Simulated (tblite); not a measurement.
Geometry relaxation of C$_{5}$H$_{10}$OSi (part 1 of 2)

System: C$_{5}$H$_{10}$OSi.
Method: GFN2-xTB geometry optimisation, gas phase (tblite 0.8.0).

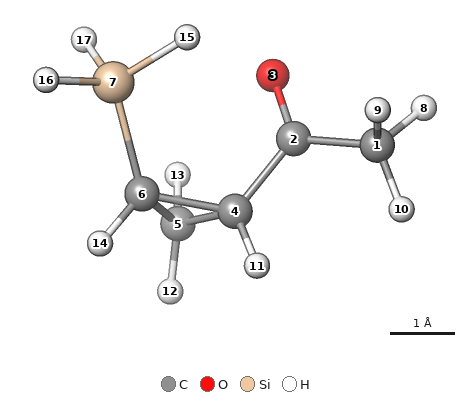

Fig. 1: The structure as given in the input (ball-and-stick view, seen at a tilt; atoms are numbered from 1 in the order of the input). Bond lengths as drawn: C–C 1.48 to 1.52 Å, C–H 1.09 to 1.13 Å, C–O 1.25 Å, C–Si 1.85 Å and H–Si 1.47 to 1.49 Å.

**Summary**

| quantity | value |
| --- | --- |
| outcome | converged |
| total energy | −587.0089 eV |
| hardware | 1 CPU thread, shared host |
| wall time | 2.2 s |
| peak memory | 0.18 GiB |

**Input file**
```
{"job": {"kind": "relax", "xc": "GFN2-xTB", "basis": "xTB"}, "charge": 0, "multiplicity": 1}
C     -2.357200     0.651200     0.050500
C     -1.063100     0.170100     0.577600
O     -0.697700     0.415100     1.743500
C     -0.210700    -0.629200    -0.347300
C      0.614100    -1.676200     0.393400
C      1.283200    -0.483000    -0.255000
Si     1.877600     0.952400     0.740700
H     -3.083500     0.717400     0.919000
H     -2.275600     1.721600    -0.285700
H     -2.811400    -0.014400    -0.685700
H     -0.588600    -0.827300    -1.358100
H      0.646000    -2.643900    -0.153500
H      0.635000    -1.655200     1.501500
H      1.912800    -0.803300    -1.132600
H      0.792500     1.965100     0.824700
H      2.993100     1.580900     0.012200
H      2.326600     0.570800     2.094300
```

The first line tells a small driver script what to run in tblite; the rest is the geometry in Å.

Command:
```bash
OMP_NUM_THREADS=1 python <driver script> task.json out
```

**The program's output**
```
step      E/eV     max force
  0    -586.39677    2.321
  1    -586.58933    2.480
  2    -586.66661    0.895
  3    -586.70945    0.489
  4    -586.75097    0.449
  5    -586.76866    0.436
  6    -586.79751    0.422
  7    -586.81144    0.354
  8    -586.82496    0.409
  9    -586.83634    0.327
 10    -586.84734    0.268
 11    -586.85558    0.205
 12    -586.86230    0.218
 13    -586.86821    0.230
 14    -586.87376    0.159
 15    -586.87841    0.175
 16    -586.88266    0.207
 17    -586.88729    0.181
 18    -586.89204    0.161
 19    -586.89612    0.125
 20    -586.89941    0.119
 21    -586.90232    0.153
 22    -586.90559    0.159
 23    -586.90947    0.159
 24    -586.91341    0.214
 25    -586.91698    0.187
 26    -586.92034    0.148
 27    -586.92362    0.159
 28    -586.92656    0.143
 29    -586.92907    0.167
 30    -586.93116    0.123
 31    -586.93306    0.105
 32    -586.93500    0.111
 33    -586.93721    0.169
 34    -586.93996    0.205
 35    -586.94326    0.185
 36    -586.94662    0.175
 37    -586.94942    0.148
 38    -586.95158    0.123
 39    -586.95333    0.110
 40    -586.95487    0.109
 41    -586.95654    0.113
 42    -586.95895    0.118
 43    -586.96233    0.185
 44    -586.96619    0.204
 45    -586.96989    0.152
 46    -586.97261    0.133
 47    -586.97500    0.113
 48    -586.97764    0.131
 49    -586.98093    0.160
 50    -586.98377    0.152
 51    -586.98633    0.124
 52    -586.98791    0.098
 53    -586.98937    0.085
 54    -586.99062    0.108
 55    -586.99193    0.095
 56    -586.99268    0.054
 57    -586.99316    0.052
 58    -586.99359    0.057
 59    -586.99412    0.075
 60    -586.99472    0.075
 61    -586.99534    0.056
 62    -586.99589    0.052
 63    -586.99635    0.053
 64    -586.99673    0.045
 65    -586.99710    0.046
 66    -586.99750    0.053
 67    -586.99791    0.052
 68    -586.99834    0.053
 69    -586.99881    0.078
 70    -586.99934    0.069
 71    -586.99991    0.055
 72    -587.00042    0.054
 73    -587.00074    0.041
 74    -587.00092    0.033
 75    -587.00107    0.033
 76    -587.00128    0.045
 77    -587.00155    0.042
 78    -587.00175    0.036
 79    -587.00187    0.027
 80    -587.00198    0.026
 81    -587.00214    0.033
 82    -587.00231    0.037
 83    -587.00247    0.035
 84    -587.00262    0.036
 85    -587.00283    0.045
 86    -587.00311    0.060
 87    -587.00340    0.054
 88    -587.00359    0.027
 89    -587.00369    0.024
 90    -587.00379    0.029
 91    -587.00398    0.045
 92    -587.00431    0.054
 93    -587.00463    0.043
 94    -587.00494    0.039
 95    -587.00517    0.037
 96    -587.00538    0.039
 97    -587.00564    0.038
 98    -587.00595    0.078
 99    -587.00611    0.092
100    -587.00670    0.049
101    -587.00717    0.034
102    -587.00754    0.026
103    -587.00773    0.028
104    -587.00795    0.049
105    -587.00810    0.052
106    -587.00830    0.038
107    -587.00840    0.027
108    -587.00850    0.017
109    -587.00856    0.015
110    -587.00861    0.014
111    -587.00864    0.015
112    -587.00869    0.015
113    -587.00873    0.015
114    -587.00877    0.015
115    -587.00882    0.016
116    -587.00885    0.012
117    -587.00888    0.012
118    -587.00890    0.009
```

**Trajectory as extended XYZ (Å, eV, eV/Å), 28 of the 119 frames kept, from step=0 to step=118**
```
17
Properties=species:S:1:pos:R:3:forces:R:3 step=0 energy=-586.39677
C    -2.3572    0.6512    0.0505   -1.6770   0.9410   1.0000
C    -1.0631    0.1701    0.5776    1.2700   0.1100   1.4860
O    -0.6977    0.4151    1.7435   -0.5990  -0.5220  -2.1810
C    -0.2107   -0.6292   -0.3473   -0.3620   0.0280   0.2160
C     0.6141   -1.6762    0.3934    0.3110   0.1570  -0.5080
C     1.2832   -0.4830   -0.2550    0.7200  -1.7020  -0.6830
Si    1.8776    0.9524    0.7407    0.1980   1.1670   1.0040
H    -3.0835    0.7174    0.9190    0.6820  -0.0960  -0.7910
H    -2.2756    1.7216   -0.2857    0.0830  -1.1400  -0.0780
H    -2.8114   -0.0144   -0.6857    0.3180   0.3830  -0.1200
H    -0.5886   -0.8273   -1.3581   -0.1830  -0.1550   0.6310
H     0.6460   -2.6439   -0.1535    0.2530   0.6790   0.8810
H     0.6350   -1.6552    1.5015   -0.4870  -0.3230  -1.0230
H     1.9128   -0.8033   -1.1326   -0.9650   0.6870   0.5730
H     0.7925    1.9651    0.8247    0.5690  -0.0770  -0.1060
H     2.9931    1.5809    0.0122   -0.0390  -0.1330  -0.0020
H     2.3266    0.5708    2.0943   -0.0940  -0.0030  -0.3000
17
Properties=species:S:1:pos:R:3:forces:R:3 step=4 energy=-586.75097
C    -2.3892    0.6581    0.0779   -0.0640   0.0030   0.0910
C    -1.0565    0.1716    0.5695    0.1730  -0.1830   0.1420
O    -0.6940    0.4023    1.7057    0.0930   0.0900   0.0540
C    -0.2114   -0.6277   -0.3373    0.0680   0.0860  -0.0480
C     0.6271   -1.6661    0.3696   -0.0080  -0.0170  -0.0450
C     1.3162   -0.5119   -0.2334   -0.1240   0.1640  -0.2770
Si    1.8857    0.9823    0.7709    0.1180  -0.0070   0.0480
H    -3.0806    0.7146    0.9155   -0.0190  -0.0200   0.0220
H    -2.2696    1.6689   -0.3040    0.0560   0.0310  -0.1310
H    -2.7928    0.0199   -0.6927   -0.0880  -0.0810  -0.2200
H    -0.6138   -0.8451   -1.3169   -0.1170  -0.1390   0.0360
H     0.6689   -2.6282   -0.1023    0.2010  -0.2950  -0.0650
H     0.5915   -1.6811    1.4397   -0.3040  -0.0940   0.3170
H     1.8647   -0.7618   -1.1402   -0.2090   0.3140  -0.0220
H     0.8280    1.9778    0.8171    0.1200   0.2560  -0.0300
H     2.9943    1.5720    0.0112    0.0650  -0.0540  -0.0150
H     2.3245    0.5665    2.0891    0.0390  -0.0540   0.1430
17
Properties=species:S:1:pos:R:3:forces:R:3 step=9 energy=-586.83634
C    -2.3924    0.6410    0.0796    0.1400  -0.0580  -0.0670
C    -1.0511    0.1535    0.5858   -0.0990   0.0430  -0.0150
O    -0.6612    0.4199    1.7068   -0.0600   0.0270  -0.2050
C    -0.2203   -0.6392   -0.3375   -0.2030  -0.2320   0.1090
C     0.6359   -1.6773    0.3669   -0.0560   0.0810  -0.0520
C     1.2842   -0.4809   -0.2406    0.0140   0.0340   0.2160
Si    1.9033    0.9919    0.7941   -0.0720  -0.0730  -0.0580
H    -3.0861    0.7085    0.9136   -0.0420   0.0130  -0.0600
H    -2.2503    1.6423   -0.3301    0.0370   0.0060   0.0810
H    -2.7985    0.0229   -0.7195    0.0510  -0.0740   0.1590
H    -0.6575   -0.8871   -1.2956   -0.0170  -0.0030  -0.0100
H     0.7341   -2.6573   -0.0888    0.0580   0.1870  -0.0250
H     0.5030   -1.7106    1.4441    0.1450   0.0450  -0.1610
H     1.8048   -0.6655   -1.1750   -0.0440   0.0240   0.0480
H     0.8933    2.0491    0.8078    0.1430   0.0760   0.0360
H     3.0201    1.5496    0.0095    0.0400  -0.1160   0.0810
H     2.3316    0.5513    2.1184   -0.0350   0.0180  -0.0760
17
Properties=species:S:1:pos:R:3:forces:R:3 step=13 energy=-586.86821
C    -2.3859    0.6326    0.0719   -0.1670   0.0400   0.0550
C    -1.0635    0.1420    0.5849   -0.0080  -0.0160  -0.0230
O    -0.6521    0.4440    1.6867    0.0410   0.0600   0.0280
C    -0.2576   -0.6798   -0.3254    0.1060   0.1820  -0.0930
C     0.6329   -1.6768    0.3629    0.0680  -0.0470   0.0190
C     1.2515   -0.4643   -0.2277   -0.0650   0.0310  -0.1150
Si    1.8976    0.9896    0.7981   -0.0230   0.0760   0.0390
H    -3.0915    0.7090    0.8934   -0.0620   0.0380   0.0580
H    -2.2324    1.6360   -0.3248   -0.0070  -0.0170  -0.0550
H    -2.7940   -0.0026   -0.7056    0.0130  -0.0320  -0.0700
H    -0.6800   -0.9090   -1.2939   -0.0380  -0.0540   0.0130
H     0.7795   -2.6389   -0.1004    0.0310  -0.0710  -0.0690
H     0.4983   -1.7126    1.4326    0.1490  -0.0290   0.0930
H     1.7668   -0.6162   -1.1713   -0.0390  -0.0630   0.0420
H     0.9536    2.1015    0.8129    0.0150   0.0570   0.0370
H     3.0431    1.5099    0.0272    0.0310  -0.1370   0.0470
H     2.3267    0.5475    2.1181   -0.0440  -0.0170  -0.0070
17
Properties=species:S:1:pos:R:3:forces:R:3 step=17 energy=-586.88729
C    -2.4068    0.6280    0.0754    0.0950  -0.0630  -0.0140
C    -1.0758    0.1413    0.5828    0.0360   0.0810   0.0420
O    -0.6410    0.4726    1.6683   -0.0060   0.0370  -0.0020
C    -0.2676   -0.6786   -0.3291   -0.0790  -0.1220   0.1070
C     0.6428   -1.6763    0.3593   -0.0060   0.0850  -0.0240
C     1.2259   -0.4441   -0.2321    0.1100  -0.0120  -0.0170
Si    1.8849    0.9991    0.8058   -0.0020  -0.0470  -0.0050
H    -3.1150    0.7195    0.8946   -0.0160   0.0020  -0.0360
H    -2.2270    1.6245   -0.3335   -0.1080  -0.0600  -0.0330
H    -2.7897   -0.0223   -0.7060   -0.0920   0.0700   0.0340
H    -0.7027   -0.9352   -1.2875    0.0170   0.0010   0.0490
H     0.8135   -2.6326   -0.1208   -0.0490   0.1050   0.0420
H     0.5386   -1.7214    1.4358    0.0550  -0.0270  -0.0750
H     1.7391   -0.6020   -1.1686    0.0970  -0.0010  -0.1530
H     0.9960    2.1524    0.8266   -0.0320   0.0470   0.0070
H     3.0681    1.4473    0.0514    0.0420  -0.0550   0.0010
H     2.3098    0.5396    2.1175   -0.0630  -0.0410   0.0790
17
Properties=species:S:1:pos:R:3:forces:R:3 step=22 energy=-586.90559
C    -2.4145    0.6166    0.0778   -0.0880   0.0490  -0.0310
C    -1.0763    0.1513    0.5872   -0.0230   0.0460  -0.0220
O    -0.6306    0.5185    1.6562    0.0130   0.0390   0.0110
C    -0.2772   -0.6893   -0.3122    0.0560   0.1190  -0.0400
C     0.6617   -1.6608    0.3527    0.0880  -0.0660   0.0230
C     1.2241   -0.4289   -0.2543   -0.0440  -0.0100  -0.0220
Si    1.8751    0.9982    0.8133    0.0250   0.0150   0.0310
H    -3.1350    0.7270    0.8855    0.0790  -0.0340   0.0280
H    -2.2563    1.6046   -0.3556   -0.0050   0.0280  -0.0070
H    -2.8144   -0.0295   -0.6964   -0.0090  -0.0910   0.0190
H    -0.7202   -0.9598   -1.2613   -0.0250  -0.0160   0.0030
H     0.8276   -2.6075   -0.1355   -0.0080  -0.1020  -0.0610
H     0.5978   -1.7312    1.4269    0.0070   0.0700   0.0720
H     1.7341   -0.5873   -1.1992   -0.0520   0.0740   0.0180
H     1.0326    2.1979    0.8395    0.0770  -0.1320  -0.0450
H     3.0995    1.3712    0.0796    0.0070   0.0220   0.0300
H     2.2650    0.5211    2.1353   -0.1000  -0.0120  -0.0060
17
Properties=species:S:1:pos:R:3:forces:R:3 step=26 energy=-586.92034
C    -2.4298    0.6104    0.0701    0.0220  -0.0450   0.0370
C    -1.0784    0.1699    0.5846    0.0160   0.0750  -0.0610
O    -0.6221    0.5839    1.6329   -0.0310   0.0200  -0.0210
C    -0.2766   -0.6857   -0.2973   -0.0770  -0.0650   0.0060
C     0.6962   -1.6541    0.3447   -0.1410   0.0320  -0.0300
C     1.2153   -0.4093   -0.2738    0.0230  -0.0230   0.0240
Si    1.8786    0.9859    0.8234    0.0540  -0.0550   0.0030
H    -3.1360    0.7236    0.8862    0.0090   0.0260   0.1100
H    -2.2917    1.5934   -0.3841   -0.0070  -0.0560  -0.0090
H    -2.8434   -0.0654   -0.6729    0.0860  -0.0320   0.0020
H    -0.7466   -0.9900   -1.2229    0.0320   0.0210  -0.0680
H     0.8424   -2.6002   -0.1609   -0.0060   0.0370   0.0660
H     0.6586   -1.7200    1.4234    0.0380   0.0170  -0.0550
H     1.7064   -0.5359   -1.2303   -0.0100   0.0130  -0.0400
H     1.1008    2.2151    0.8362   -0.0580   0.0400  -0.0740
H     3.1369    1.2953    0.1239    0.0740   0.0500   0.0350
H     2.1823    0.4953    2.1566   -0.0230  -0.0520   0.0740
17
Properties=species:S:1:pos:R:3:forces:R:3 step=31 energy=-586.93306
C    -2.4374    0.6022    0.0763   -0.0240  -0.0010  -0.0010
C    -1.0756    0.1924    0.5738   -0.0070   0.0060   0.0550
O    -0.6230    0.6293    1.6139    0.0910  -0.0120  -0.0170
C    -0.2809   -0.6798   -0.2961    0.0110   0.0560  -0.0300
C     0.6913   -1.6453    0.3355    0.0980   0.0030   0.0110
C     1.2160   -0.4051   -0.2873   -0.0230   0.0300  -0.0110
Si    1.8937    0.9672    0.8325   -0.0410   0.0650   0.0140
H    -3.1207    0.7237    0.9140    0.0040  -0.0080  -0.0330
H    -2.3248    1.5754   -0.4044   -0.0150  -0.0270   0.0090
H    -2.8393   -0.0970   -0.6504   -0.0270  -0.0320   0.0440
H    -0.7474   -0.9921   -1.2214    0.0010   0.0460  -0.0450
H     0.8331   -2.5955   -0.1581   -0.0240  -0.0320  -0.0170
H     0.7006   -1.7019    1.4131   -0.0780   0.0030   0.0310
H     1.6913   -0.5109   -1.2550   -0.0040  -0.0450   0.0040
H     1.1205    2.2066    0.8042    0.0270  -0.0290  -0.0500
H     3.1753    1.2763    0.1653   -0.0020  -0.0270   0.1010
H     2.1203    0.4664    2.1838    0.0130   0.0040  -0.0650
17
Properties=species:S:1:pos:R:3:forces:R:3 step=35 energy=-586.94326
C    -2.4444    0.5876    0.0885    0.0120  -0.0320   0.0160
C    -1.0710    0.2032    0.5745    0.0760   0.0950  -0.1400
O    -0.5910    0.6730    1.5877    0.0000  -0.0330   0.0380
C    -0.2826   -0.6665   -0.3030    0.0250  -0.0380   0.0280
C     0.7038   -1.6304    0.3263   -0.1310  -0.0200  -0.0090
C     1.2090   -0.3861   -0.3032    0.1010  -0.0890   0.0300
Si    1.8925    0.9641    0.8417    0.0010  -0.0510  -0.0520
H    -3.1152    0.7239    0.9301   -0.0700  -0.0100   0.0470
H    -2.3596    1.5469   -0.4230    0.0350  -0.0080   0.0080
H    -2.8424   -0.1389   -0.6116   -0.0640  -0.0520   0.0340
H    -0.7482   -0.9770   -1.2321    0.0010   0.0380   0.0600
H     0.8237   -2.5908   -0.1576    0.0350   0.0560  -0.0440
H     0.7108   -1.6879    1.4058   -0.0600   0.0390  -0.0320
H     1.6711   -0.5000   -1.2750    0.0650   0.0200  -0.0080
H     1.1499    2.2109    0.7556   -0.0230   0.1000  -0.0210
H     3.2160    1.2402    0.2464   -0.0130  -0.0370   0.0460
H     2.0708    0.4396    2.1884    0.0100   0.0230  -0.0020
17
Properties=species:S:1:pos:R:3:forces:R:3 step=39 energy=-586.95333
C    -2.4485    0.5729    0.1044   -0.0160   0.0020   0.0090
C    -1.0540    0.2255    0.5606   -0.0660  -0.0730   0.0490
O    -0.5646    0.6929    1.5708   -0.0320   0.0600   0.0070
C    -0.2732   -0.6488   -0.3142    0.0070   0.0750  -0.0770
C     0.6913   -1.6238    0.3190    0.0190  -0.0160  -0.0100
C     1.2247   -0.3925   -0.3104   -0.0170   0.0140  -0.0040
Si    1.8876    0.9602    0.8400   -0.0200   0.0190   0.0310
H    -3.1151    0.7200    0.9515    0.0670  -0.0110   0.0130
H    -2.3826    1.5204   -0.4321   -0.0180  -0.0180  -0.0110
H    -2.8538   -0.1792   -0.5672   -0.0010   0.0030   0.0440
H    -0.7418   -0.9454   -1.2423   -0.0330  -0.0260  -0.0490
H     0.8111   -2.5826   -0.1631   -0.0030  -0.0270  -0.0350
H     0.6916   -1.6675    1.3978   -0.0450  -0.0220   0.0100
H     1.6791   -0.5036   -1.2864    0.0970  -0.0130   0.0400
H     1.1580    2.2170    0.7034    0.0470   0.0080  -0.0010
H     3.2416    1.2192    0.3223    0.0380  -0.0160  -0.0610
H     2.0417    0.4274    2.1855   -0.0240   0.0420   0.0440
17
Properties=species:S:1:pos:R:3:forces:R:3 step=44 energy=-586.96619
C    -2.4601    0.5481    0.1284    0.0220  -0.0570   0.0130
C    -1.0486    0.2396    0.5503    0.0860   0.0640  -0.1740
O    -0.5525    0.7429    1.5400    0.0440  -0.0650  -0.0120
C    -0.2624   -0.6121   -0.3497   -0.0040  -0.1280   0.0680
C     0.6793   -1.6135    0.2966   -0.0790   0.0300   0.0030
C     1.2394   -0.3873   -0.3176   -0.0150   0.0640   0.0190
Si    1.8900    0.9612    0.8514    0.0860  -0.0470  -0.0330
H    -3.0875    0.7136    0.9976   -0.0370   0.0570   0.0570
H    -2.4232    1.4718   -0.4503   -0.0540  -0.0330   0.0010
H    -2.8760   -0.2405   -0.4889   -0.0400  -0.0260  -0.0340
H    -0.7498   -0.9165   -1.2708    0.0960   0.0750   0.0430
H     0.7945   -2.5757   -0.1870   -0.0270   0.0790   0.0190
H     0.6459   -1.6551    1.3771    0.0050  -0.0680  -0.0610
H     1.7339   -0.5049   -1.2751   -0.0270  -0.0010   0.0570
H     1.2076    2.2320    0.6369    0.0270   0.0270   0.0260
H     3.2821    1.1712    0.3944   -0.0680  -0.0300  -0.0360
H     1.9804    0.4371    2.2061   -0.0140   0.0610   0.0430
17
Properties=species:S:1:pos:R:3:forces:R:3 step=48 energy=-586.97764
C    -2.4729    0.5189    0.1501   -0.0270   0.0390  -0.0240
C    -1.0381    0.2596    0.5219   -0.0580  -0.0270   0.1030
O    -0.5337    0.7763    1.5010    0.0370   0.0170  -0.0430
C    -0.2564   -0.5959   -0.3718    0.0100   0.1180  -0.0560
C     0.6649   -1.6004    0.2785    0.0280  -0.0510   0.0470
C     1.2442   -0.3726   -0.3164    0.0240  -0.0820   0.0470
Si    1.8990    0.9618    0.8612   -0.0530   0.0180   0.0490
H    -3.0684    0.7201    1.0392    0.0460  -0.0160  -0.0520
H    -2.4713    1.4196   -0.4655   -0.0830  -0.0210  -0.0200
H    -2.9049   -0.2967   -0.4242    0.0180   0.0160   0.0500
H    -0.7427   -0.8851   -1.2929    0.0590   0.0080  -0.1080
H     0.7818   -2.5537   -0.2146    0.0040  -0.0350  -0.0450
H     0.6129   -1.6655    1.3528    0.0030  -0.0270   0.1000
H     1.7764   -0.5060   -1.2491   -0.0860   0.0330  -0.0550
H     1.2717    2.2566    0.5975    0.0390  -0.0420   0.0450
H     3.3062    1.1079    0.4407    0.0140  -0.0090  -0.0430
H     1.9243    0.4673    2.2311    0.0240   0.0630   0.0060
17
Properties=species:S:1:pos:R:3:forces:R:3 step=52 energy=-586.98791
C    -2.4811    0.5013    0.1649    0.0140   0.0090  -0.0030
C    -1.0333    0.2703    0.5039    0.0220   0.0420  -0.0360
O    -0.5115    0.7962    1.4689   -0.0670   0.0620   0.0360
C    -0.2459   -0.5704   -0.3977    0.0070  -0.0660   0.0380
C     0.6448   -1.5997    0.2734    0.0200  -0.0110  -0.0440
C     1.2535   -0.3775   -0.3020    0.0240   0.0070   0.0070
Si    1.9049    0.9579    0.8746    0.0140   0.0010   0.0080
H    -3.0404    0.7236    1.0691   -0.0440  -0.0160   0.0120
H    -2.5287    1.3776   -0.4805   -0.0080   0.0200  -0.0370
H    -2.9209   -0.3384   -0.3659    0.0260  -0.0250   0.0520
H    -0.7091   -0.8450   -1.3372    0.0350   0.0110  -0.0100
H     0.7635   -2.5443   -0.2371   -0.0180  -0.0510   0.0110
H     0.5736   -1.6815    1.3497   -0.0170   0.0160  -0.0710
H     1.7906   -0.5027   -1.2330   -0.0300  -0.0210  -0.0230
H     1.3188    2.2588    0.5722   -0.0240   0.0330   0.0320
H     3.3200    1.0753    0.4580   -0.0140  -0.0300   0.0080
H     1.8941    0.5106    2.2582    0.0600   0.0200   0.0200
17
Properties=species:S:1:pos:R:3:forces:R:3 step=57 energy=-586.99316
C    -2.4877    0.4934    0.1724   -0.0180  -0.0220  -0.0140
C    -1.0305    0.2868    0.4906   -0.0250   0.0120   0.0360
O    -0.5128    0.8305    1.4483    0.0090   0.0200  -0.0150
C    -0.2403   -0.5624   -0.4042   -0.0170   0.0370   0.0030
C     0.6408   -1.6026    0.2597   -0.0100   0.0090   0.0040
C     1.2591   -0.3765   -0.2980    0.0000  -0.0040  -0.0060
Si    1.9086    0.9590    0.8841    0.0000  -0.0080  -0.0020
H    -3.0369    0.7246    1.0827    0.0210   0.0190  -0.0250
H    -2.5673    1.3496   -0.4986    0.0010  -0.0320   0.0020
H    -2.9234   -0.3725   -0.3170    0.0200  -0.0260  -0.0130
H    -0.6856   -0.8229   -1.3561   -0.0350   0.0080   0.0110
H     0.7539   -2.5483   -0.2523   -0.0090   0.0070   0.0020
H     0.5588   -1.6889    1.3329   -0.0040  -0.0040   0.0090
H     1.7900   -0.5023   -1.2327    0.0230   0.0180  -0.0060
H     1.3502    2.2735    0.5708    0.0050  -0.0430   0.0290
H     3.3293    1.0328    0.4791    0.0080   0.0050   0.0050
H     1.8869    0.5382    2.2778    0.0310   0.0040  -0.0210
```

Hardware: one thread of Intel Xeon at 2.5 GHz. The machine was shared with other jobs.
